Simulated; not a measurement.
## Molecular dynamics of SnH3SCl3O (part 1 of 3)

SnH3SCl3O, computed with RKS PBE/def2-SVP.

It belongs to a series of runs on one base structure; here: dynamics from the highest image of the converged band. Figures and captions count atoms from 1; the log counts them from 0 in places.

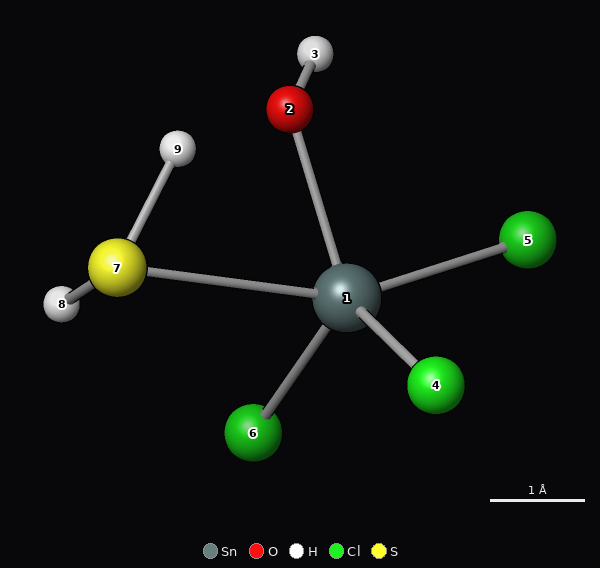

Figure 1. The starting structure (ball-and-stick view, seen at a tilt; atoms are numbered from 1 in the order of the input). Sticks mark near contacts. Bond lengths as drawn: Cl–Sn 2.36 to 2.38 Å, H–O 0.98 Å, H–S 1.36 to 1.56 Å, O–Sn 2.11 Å and S–Sn 2.74 Å.

### Input
```yaml
crystal:
  periodic: [false, false, false]
  atoms:
    - { symbol: Sn, position_ang: [0.197555, -0.282032, -0.04398] }
    - { symbol: O, position_ang: [0.07231, -0.166764, 2.060512] }
    - { symbol: H, position_ang: [-0.752872, 0.201006, 2.442761] }
    - { symbol: Cl, position_ang: [2.176592, 0.522514, -1.043739] }
    - { symbol: Cl, position_ang: [-1.252754, 1.59497, -0.260911] }
    - { symbol: Cl, position_ang: [-1.117914, -1.884222, -1.211961] }
    - { symbol: S, position_ang: [1.489448, -2.337002, 1.227478] }
    - { symbol: H, position_ang: [0.43752, -3.159061, 0.947556] }
    - { symbol: H, position_ang: [0.650813, -1.379908, 2.125782] }
basis:
  gaussian: { orbitals: def2-SVP }
hamiltonian:
  xc: pbe
md:
  timestep: 0.5
  n_steps: 200
  ensemble: nve
  temperature: 300.0
  initial_velocities: maxwell_boltzmann
  seed: 4551
```

Machine: 4 threads of Intel Xeon @ 2.50GHz (Skylake/Cascade Lake), 64 GiB of memory available, shared host.

Launched with:
```bash
dft run input.yaml --threads 4 --pin off --max-ram 5120MiB --backend cpu --events-out ev --progress --plain --runs-dir out
```

### What the program printed
```
Engine: dft, x86_64-unknown-linux-gnu
Functional definition: PBE
  parameter kappa = 0.804
  parameter beta = 0.06672455060314922
  exchange = pbe_x(kappa = kappa, mu = beta*pi^2/3)
  correlation = pbe_c(beta = beta)
1398 factors; their error is unknown
mean field evaluation 1: about -56289.2577 eV, gradient 5.6e1 eV
mean field evaluation 2: about -56211.1252 eV, gradient 1.7e2 eV
mean field evaluation 4: about -56294.6788 eV, gradient 1.6e1 eV
mean field evaluation 8: about -56295.3590 eV, gradient 1.3e-1 eV
mean field evaluation 16: about -56295.2985 eV, gradient 5.9e-4 eV
mean field -56295.29845279 eV, -2068.8140598162 hartree, gradient 6.7e-5 eV, S^2 0.000000; 0 other end points of the search recorded, 0 dependent functions left out
the calculation of the forces begins
reference -56295.29848996 eV, -2068.8140611821 hartree; 50, 50 occupied and 77, 77 virtual orbitals, 1398 factors
md step     0: t =     0.00 fs  T =   300.0 K  F+E_penalty+E_count = -56295.29845279 eV  E_kin = 0.271446 eV  conserved = -56295.02700679 eV  (28 SCF iters)
these checks for a lower state are left out or cut short: starts, cluster_reference, orbital_swaps, neighbouring_geometries, increment
1398 factors; their error is unknown
mean field -56295.29637695 eV, -2068.8139835306 hartree, gradient 2.6e-5 eV, S^2 0.000000; 0 other end points of the search recorded, 0 dependent functions left out
the calculation of the forces begins
reference -56295.29641413 eV, -2068.8139848969 hartree; 50, 50 occupied and 77, 77 virtual orbitals, 1398 factors
md step     1: t =     0.50 fs  T =   297.8 K  F+E_penalty+E_count = -56295.29637695 eV  E_kin = 0.269418 eV  conserved = -56295.02695886 eV  (28 SCF iters)
[... from here on the SCF iterations and repeated set-up lines of each step are left out, up to the last step ...]
md step     2: t =     1.00 fs  T =   291.2 K  F+E_penalty+E_count = -56295.29030976 eV  E_kin = 0.263450 eV  conserved = -56295.02685968 eV  (30 SCF iters)
md step     3: t =     1.50 fs  T =   281.8 K  F+E_penalty+E_count = -56295.28175634 eV  E_kin = 0.255013 eV  conserved = -56295.02674303 eV  (30 SCF iters)
md step     4: t =     2.00 fs  T =   271.7 K  F+E_penalty+E_count = -56295.27251714 eV  E_kin = 0.245874 eV  conserved = -56295.02664321 eV  (30 SCF iters)
md step     5: t =     2.50 fs  T =   262.6 K  F+E_penalty+E_count = -56295.26415602 eV  E_kin = 0.237574 eV  conserved = -56295.02658237 eV  (30 SCF iters)
md step     6: t =     3.00 fs  T =   255.4 K  F+E_penalty+E_count = -56295.25765343 eV  E_kin = 0.231089 eV  conserved = -56295.02656408 eV  (30 SCF iters)
md step     7: t =     3.50 fs  T =   250.6 K  F+E_penalty+E_count = -56295.25333905 eV  E_kin = 0.226762 eV  conserved = -56295.02657731 eV  (30 SCF iters)
md step     8: t =     4.00 fs  T =   248.1 K  F+E_penalty+E_count = -56295.25104779 eV  E_kin = 0.224441 eV  conserved = -56295.02660653 eV  (29 SCF iters)
md step     9: t =     4.50 fs  T =   247.2 K  F+E_penalty+E_count = -56295.25034943 eV  E_kin = 0.223708 eV  conserved = -56295.02664175 eV  (28 SCF iters)
md step    10: t =     5.00 fs  T =   247.6 K  F+E_penalty+E_count = -56295.25071015 eV  E_kin = 0.224030 eV  conserved = -56295.02667968 eV  (28 SCF iters)
md step    11: t =     5.50 fs  T =   248.5 K  F+E_penalty+E_count = -56295.25154476 eV  E_kin = 0.224822 eV  conserved = -56295.02672248 eV  (28 SCF iters)
md step    12: t =     6.00 fs  T =   249.1 K  F+E_penalty+E_count = -56295.25219787 eV  E_kin = 0.225428 eV  conserved = -56295.02676994 eV  (30 SCF iters)
md step    13: t =     6.50 fs  T =   248.8 K  F+E_penalty+E_count = -56295.25194919 eV  E_kin = 0.225132 eV  conserved = -56295.02681691 eV  (29 SCF iters)
md step    14: t =     7.00 fs  T =   246.7 K  F+E_penalty+E_count = -56295.25010487 eV  E_kin = 0.223255 eV  conserved = -56295.02685020 eV  (30 SCF iters)
md step    15: t =     7.50 fs  T =   242.4 K  F+E_penalty+E_count = -56295.24619521 eV  E_kin = 0.219342 eV  conserved = -56295.02685370 eV  (30 SCF iters)
md step    16: t =     8.00 fs  T =   235.9 K  F+E_penalty+E_count = -56295.24021755 eV  E_kin = 0.213402 eV  conserved = -56295.02681522 eV  (29 SCF iters)
md step    17: t =     8.50 fs  T =   227.8 K  F+E_penalty+E_count = -56295.23281676 eV  E_kin = 0.206083 eV  conserved = -56295.02673391 eV  (30 SCF iters)
md step    18: t =     9.00 fs  T =   219.6 K  F+E_penalty+E_count = -56295.22528509 eV  E_kin = 0.198659 eV  conserved = -56295.02662622 eV  (27 SCF iters)
md step    19: t =     9.50 fs  T =   213.1 K  F+E_penalty+E_count = -56295.21930586 eV  E_kin = 0.192783 eV  conserved = -56295.02652294 eV  (29 SCF iters)
md step    20: t =    10.00 fs  T =   210.0 K  F+E_penalty+E_count = -56295.21647611 eV  E_kin = 0.190016 eV  conserved = -56295.02646013 eV  (27 SCF iters)
md step    21: t =    10.50 fs  T =   211.4 K  F+E_penalty+E_count = -56295.21775612 eV  E_kin = 0.191292 eV  conserved = -56295.02646388 eV  (27 SCF iters)
md step    22: t =    11.00 fs  T =   217.2 K  F+E_penalty+E_count = -56295.22307102 eV  E_kin = 0.196533 eV  conserved = -56295.02653826 eV  (27 SCF iters)
md step    23: t =    11.50 fs  T =   226.1 K  F+E_penalty+E_count = -56295.23125521 eV  E_kin = 0.204595 eV  conserved = -56295.02666023 eV  (27 SCF iters)
md step    24: t =    12.00 fs  T =   236.1 K  F+E_penalty+E_count = -56295.24040210 eV  E_kin = 0.213613 eV  conserved = -56295.02678940 eV  (27 SCF iters)
md step    25: t =    12.50 fs  T =   244.9 K  F+E_penalty+E_count = -56295.24848896 eV  E_kin = 0.221604 eV  conserved = -56295.02688446 eV  (27 SCF iters)
md step    26: t =    13.00 fs  T =   251.0 K  F+E_penalty+E_count = -56295.25402402 eV  E_kin = 0.227105 eV  conserved = -56295.02691862 eV  (28 SCF iters)
md step    27: t =    13.50 fs  T =   253.7 K  F+E_penalty+E_count = -56295.25646703 eV  E_kin = 0.229578 eV  conserved = -56295.02688857 eV  (27 SCF iters)
md step    28: t =    14.00 fs  T =   253.6 K  F+E_penalty+E_count = -56295.25629303 eV  E_kin = 0.229482 eV  conserved = -56295.02681126 eV  (27 SCF iters)
md step    29: t =    14.50 fs  T =   252.0 K  F+E_penalty+E_count = -56295.25473437 eV  E_kin = 0.228019 eV  conserved = -56295.02671495 eV  (27 SCF iters)
md step    30: t =    15.00 fs  T =   250.6 K  F+E_penalty+E_count = -56295.25333865 eV  E_kin = 0.226711 eV  conserved = -56295.02662814 eV  (27 SCF iters)
md step    31: t =    15.50 fs  T =   250.8 K  F+E_penalty+E_count = -56295.25350704 eV  E_kin = 0.226934 eV  conserved = -56295.02657292 eV  (27 SCF iters)
md step    32: t =    16.00 fs  T =   253.7 K  F+E_penalty+E_count = -56295.25613397 eV  E_kin = 0.229573 eV  conserved = -56295.02656063 eV  (27 SCF iters)
md step    33: t =    16.50 fs  T =   259.5 K  F+E_penalty+E_count = -56295.26141691 eV  E_kin = 0.234826 eV  conserved = -56295.02659133 eV  (27 SCF iters)
md step    34: t =    17.00 fs  T =   267.7 K  F+E_penalty+E_count = -56295.26885117 eV  E_kin = 0.242196 eV  conserved = -56295.02665494 eV  (27 SCF iters)
md step    35: t =    17.50 fs  T =   277.0 K  F+E_penalty+E_count = -56295.27738907 eV  E_kin = 0.250654 eV  conserved = -56295.02673475 eV  (27 SCF iters)
md step    36: t =    18.00 fs  T =   286.1 K  F+E_penalty+E_count = -56295.28571119 eV  E_kin = 0.258899 eV  conserved = -56295.02681182 eV  (27 SCF iters)
md step    37: t =    18.50 fs  T =   293.6 K  F+E_penalty+E_count = -56295.29253542 eV  E_kin = 0.265665 eV  conserved = -56295.02687012 eV  (27 SCF iters)
md step    38: t =    19.00 fs  T =   298.4 K  F+E_penalty+E_count = -56295.29688193 eV  E_kin = 0.269981 eV  conserved = -56295.02690075 eV  (27 SCF iters)
md step    39: t =    19.50 fs  T =   299.9 K  F+E_penalty+E_count = -56295.29823062 eV  E_kin = 0.271329 eV  conserved = -56295.02690191 eV  (27 SCF iters)
md step    40: t =    20.00 fs  T =   298.1 K  F+E_penalty+E_count = -56295.29656200 eV  E_kin = 0.269686 eV  conserved = -56295.02687611 eV  (27 SCF iters)
md step    41: t =    20.50 fs  T =   293.4 K  F+E_penalty+E_count = -56295.29232089 eV  E_kin = 0.265493 eV  conserved = -56295.02682769 eV  (29 SCF iters)
md step    42: t =    21.00 fs  T =   286.9 K  F+E_penalty+E_count = -56295.28634751 eV  E_kin = 0.259586 eV  conserved = -56295.02676166 eV  (27 SCF iters)
md step    43: t =    21.50 fs  T =   279.7 K  F+E_penalty+E_count = -56295.27977985 eV  E_kin = 0.253092 eV  conserved = -56295.02668775 eV  (27 SCF iters)
md step    44: t =    22.00 fs  T =   273.3 K  F+E_penalty+E_count = -56295.27387723 eV  E_kin = 0.247253 eV  conserved = -56295.02662387 eV  (27 SCF iters)
md step    45: t =    22.50 fs  T =   268.7 K  F+E_penalty+E_count = -56295.26973220 eV  E_kin = 0.243141 eV  conserved = -56295.02659153 eV  (27 SCF iters)
md step    46: t =    23.00 fs  T =   266.7 K  F+E_penalty+E_count = -56295.26793657 eV  E_kin = 0.241331 eV  conserved = -56295.02660572 eV  (27 SCF iters)
md step    47: t =    23.50 fs  T =   267.1 K  F+E_penalty+E_count = -56295.26835043 eV  E_kin = 0.241685 eV  conserved = -56295.02666547 eV  (27 SCF iters)
md step    48: t =    24.00 fs  T =   269.0 K  F+E_penalty+E_count = -56295.27011174 eV  E_kin = 0.243359 eV  conserved = -56295.02675280 eV  (27 SCF iters)
md step    49: t =    24.50 fs  T =   270.8 K  F+E_penalty+E_count = -56295.27190538 eV  E_kin = 0.245065 eV  conserved = -56295.02684001 eV  (27 SCF iters)
md step    50: t =    25.00 fs  T =   271.3 K  F+E_penalty+E_count = -56295.27238120 eV  E_kin = 0.245480 eV  conserved = -56295.02690159 eV  (27 SCF iters)
md step    51: t =    25.50 fs  T =   269.3 K  F+E_penalty+E_count = -56295.27055268 eV  E_kin = 0.243631 eV  conserved = -56295.02692207 eV  (27 SCF iters)
md step    52: t =    26.00 fs  T =   264.3 K  F+E_penalty+E_count = -56295.26605261 eV  E_kin = 0.239155 eV  conserved = -56295.02689742 eV  (27 SCF iters)
md step    53: t =    26.50 fs  T =   256.8 K  F+E_penalty+E_count = -56295.25921047 eV  E_kin = 0.232377 eV  conserved = -56295.02683335 eV  (30 SCF iters)
md step    54: t =    27.00 fs  T =   247.8 K  F+E_penalty+E_count = -56295.25097817 eV  E_kin = 0.224236 eV  conserved = -56295.02674196 eV  (30 SCF iters)
md step    55: t =    27.50 fs  T =   238.8 K  F+E_penalty+E_count = -56295.24275160 eV  E_kin = 0.216112 eV  conserved = -56295.02663923 eV  (30 SCF iters)
md step    56: t =    28.00 fs  T =   231.6 K  F+E_penalty+E_count = -56295.23611830 eV  E_kin = 0.209573 eV  conserved = -56295.02654490 eV  (29 SCF iters)
md step    57: t =    28.50 fs  T =   227.7 K  F+E_penalty+E_count = -56295.23254277 eV  E_kin = 0.206062 eV  conserved = -56295.02648058 eV  (29 SCF iters)
md step    58: t =    29.00 fs  T =   228.3 K  F+E_penalty+E_count = -56295.23302045 eV  E_kin = 0.206555 eV  conserved = -56295.02646546 eV  (29 SCF iters)
md step    59: t =    29.50 fs  T =   233.5 K  F+E_penalty+E_count = -56295.23777602 eV  E_kin = 0.211267 eV  conserved = -56295.02650871 eV  (30 SCF iters)
md step    60: t =    30.00 fs  T =   242.6 K  F+E_penalty+E_count = -56295.24612170 eV  E_kin = 0.219518 eV  conserved = -56295.02660366 eV  (29 SCF iters)
md step    61: t =    30.50 fs  T =   254.0 K  F+E_penalty+E_count = -56295.25656451 eV  E_kin = 0.229837 eV  conserved = -56295.02672778 eV  (29 SCF iters)
md step    62: t =    31.00 fs  T =   265.6 K  F+E_penalty+E_count = -56295.26716061 eV  E_kin = 0.240310 eV  conserved = -56295.02685015 eV  (31 SCF iters)
md step    63: t =    31.50 fs  T =   275.3 K  F+E_penalty+E_count = -56295.27600567 eV  E_kin = 0.249065 eV  conserved = -56295.02694023 eV  (29 SCF iters)
md step    64: t =    32.00 fs  T =   281.5 K  F+E_penalty+E_count = -56295.28171061 eV  E_kin = 0.254733 eV  conserved = -56295.02697760 eV  (29 SCF iters)
md step    65: t =    32.50 fs  T =   283.8 K  F+E_penalty+E_count = -56295.28373003 eV  E_kin = 0.256776 eV  conserved = -56295.02695410 eV  (27 SCF iters)
md step    66: t =    33.00 fs  T =   282.5 K  F+E_penalty+E_count = -56295.28248626 eV  E_kin = 0.255611 eV  conserved = -56295.02687540 eV  (27 SCF iters)
md step    67: t =    33.50 fs  T =   279.1 K  F+E_penalty+E_count = -56295.27927171 eV  E_kin = 0.252512 eV  conserved = -56295.02675999 eV  (27 SCF iters)
md step    68: t =    34.00 fs  T =   275.5 K  F+E_penalty+E_count = -56295.27594138 eV  E_kin = 0.249304 eV  conserved = -56295.02663765 eV  (27 SCF iters)
md step    69: t =    34.50 fs  T =   274.0 K  F+E_penalty+E_count = -56295.27443079 eV  E_kin = 0.247886 eV  conserved = -56295.02654457 eV  (27 SCF iters)
md step    70: t =    35.00 fs  T =   275.9 K  F+E_penalty+E_count = -56295.27619005 eV  E_kin = 0.249678 eV  conserved = -56295.02651211 eV  (27 SCF iters)
md step    71: t =    35.50 fs  T =   282.0 K  F+E_penalty+E_count = -56295.28170099 eV  E_kin = 0.255146 eV  conserved = -56295.02655471 eV  (27 SCF iters)
md step    72: t =    36.00 fs  T =   291.3 K  F+E_penalty+E_count = -56295.29026654 eV  E_kin = 0.263605 eV  conserved = -56295.02666142 eV  (27 SCF iters)
md step    73: t =    36.50 fs  T =   302.2 K  F+E_penalty+E_count = -56295.30019093 eV  E_kin = 0.273393 eV  conserved = -56295.02679786 eV  (27 SCF iters)
md step    74: t =    37.00 fs  T =   312.1 K  F+E_penalty+E_count = -56295.30930614 eV  E_kin = 0.282384 eV  conserved = -56295.02692176 eV  (27 SCF iters)
md step    75: t =    37.50 fs  T =   319.0 K  F+E_penalty+E_count = -56295.31562577 eV  E_kin = 0.288626 eV  conserved = -56295.02699964 eV  (27 SCF iters)
md step    76: t =    38.00 fs  T =   321.4 K  F+E_penalty+E_count = -56295.31786330 eV  E_kin = 0.290844 eV  conserved = -56295.02701948 eV  (27 SCF iters)
md step    77: t =    38.50 fs  T =   319.0 K  F+E_penalty+E_count = -56295.31563773 eV  E_kin = 0.288649 eV  conserved = -56295.02698826 eV  (28 SCF iters)
md step    78: t =    39.00 fs  T =   312.2 K  F+E_penalty+E_count = -56295.30938186 eV  E_kin = 0.282459 eV  conserved = -56295.02692280 eV  (27 SCF iters)
md step    79: t =    39.50 fs  T =   302.0 K  F+E_penalty+E_count = -56295.30009620 eV  E_kin = 0.273258 eV  conserved = -56295.02683863 eV  (27 SCF iters)
md step    80: t =    40.00 fs  T =   290.0 K  F+E_penalty+E_count = -56295.28910685 eV  E_kin = 0.262360 eV  conserved = -56295.02674657 eV  (27 SCF iters)
md step    81: t =    40.50 fs  T =   277.7 K  F+E_penalty+E_count = -56295.27788544 eV  E_kin = 0.251230 eV  conserved = -56295.02665543 eV  (27 SCF iters)
md step    82: t =    41.00 fs  T =   266.7 K  F+E_penalty+E_count = -56295.26789367 eV  E_kin = 0.241317 eV  conserved = -56295.02657665 eV  (27 SCF iters)
md step    83: t =    41.50 fs  T =   258.5 K  F+E_penalty+E_count = -56295.26039343 eV  E_kin = 0.233869 eV  conserved = -56295.02652462 eV  (27 SCF iters)
md step    84: t =    42.00 fs  T =   253.9 K  F+E_penalty+E_count = -56295.25621899 eV  E_kin = 0.229707 eV  conserved = -56295.02651230 eV  (28 SCF iters)
md step    85: t =    42.50 fs  T =   253.1 K  F+E_penalty+E_count = -56295.25557088 eV  E_kin = 0.229024 eV  conserved = -56295.02654647 eV  (30 SCF iters)
md step    86: t =    43.00 fs  T =   255.6 K  F+E_penalty+E_count = -56295.25790884 eV  E_kin = 0.231284 eV  conserved = -56295.02662440 eV  (27 SCF iters)
md step    87: t =    43.50 fs  T =   260.0 K  F+E_penalty+E_count = -56295.26199824 eV  E_kin = 0.235265 eV  conserved = -56295.02673274 eV  (27 SCF iters)
md step    88: t =    44.00 fs  T =   264.4 K  F+E_penalty+E_count = -56295.26612580 eV  E_kin = 0.239277 eV  conserved = -56295.02684891 eV  (27 SCF iters)
md step    89: t =    44.50 fs  T =   266.9 K  F+E_penalty+E_count = -56295.26846470 eV  E_kin = 0.241521 eV  conserved = -56295.02694415 eV  (27 SCF iters)
md step    90: t =    45.00 fs  T =   265.9 K  F+E_penalty+E_count = -56295.26753828 eV  E_kin = 0.240550 eV  conserved = -56295.02698853 eV  (27 SCF iters)
md step    91: t =    45.50 fs  T =   260.5 K  F+E_penalty+E_count = -56295.26269230 eV  E_kin = 0.235733 eV  conserved = -56295.02695962 eV  (27 SCF iters)
md step    92: t =    46.00 fs  T =   251.5 K  F+E_penalty+E_count = -56295.25443640 eV  E_kin = 0.227583 eV  conserved = -56295.02685337 eV  (27 SCF iters)
md step    93: t =    46.50 fs  T =   240.7 K  F+E_penalty+E_count = -56295.24448957 eV  E_kin = 0.217797 eV  conserved = -56295.02669210 eV  (27 SCF iters)
md step    94: t =    47.00 fs  T =   230.9 K  F+E_penalty+E_count = -56295.23541417 eV  E_kin = 0.208892 eV  conserved = -56295.02652246 eV  (27 SCF iters)
md step    95: t =    47.50 fs  T =   224.9 K  F+E_penalty+E_count = -56295.22987637 eV  E_kin = 0.203475 eV  conserved = -56295.02640156 eV  (27 SCF iters)
md step    96: t =    48.00 fs  T =   224.8 K  F+E_penalty+E_count = -56295.22976667 eV  E_kin = 0.203394 eV  conserved = -56295.02637219 eV  (27 SCF iters)
md step    97: t =    48.50 fs  T =   231.1 K  F+E_penalty+E_count = -56295.23554580 eV  E_kin = 0.209102 eV  conserved = -56295.02644355 eV  (27 SCF iters)
md step    98: t =    49.00 fs  T =   242.6 K  F+E_penalty+E_count = -56295.24610647 eV  E_kin = 0.219519 eV  conserved = -56295.02658773 eV  (27 SCF iters)
md step    99: t =    49.50 fs  T =   256.9 K  F+E_penalty+E_count = -56295.25919978 eV  E_kin = 0.232445 eV  conserved = -56295.02675486 eV  (27 SCF iters)
md step   100: t =    50.00 fs  T =   271.1 K  F+E_penalty+E_count = -56295.27220683 eV  E_kin = 0.245312 eV  conserved = -56295.02689463 eV  (27 SCF iters)
md step   101: t =    50.50 fs  T =   282.9 K  F+E_penalty+E_count = -56295.28292146 eV  E_kin = 0.255948 eV  conserved = -56295.02697393 eV  (27 SCF iters)
md step   102: t =    51.00 fs  T =   290.8 K  F+E_penalty+E_count = -56295.29007324 eV  E_kin = 0.263090 eV  conserved = -56295.02698331 eV  (27 SCF iters)
md step   103: t =    51.50 fs  T =   294.6 K  F+E_penalty+E_count = -56295.29348744 eV  E_kin = 0.266554 eV  conserved = -56295.02693305 eV  (28 SCF iters)
```

Cost: the PBE/def2-SVP dynamics run behind this (9 atoms in its input) needed 4.7 min of wall time on 4 threads of Intel Xeon Platinum 8259CL (Skylake/Cascade Lake). The machine was shared, so the time is rough. The program was a development build.
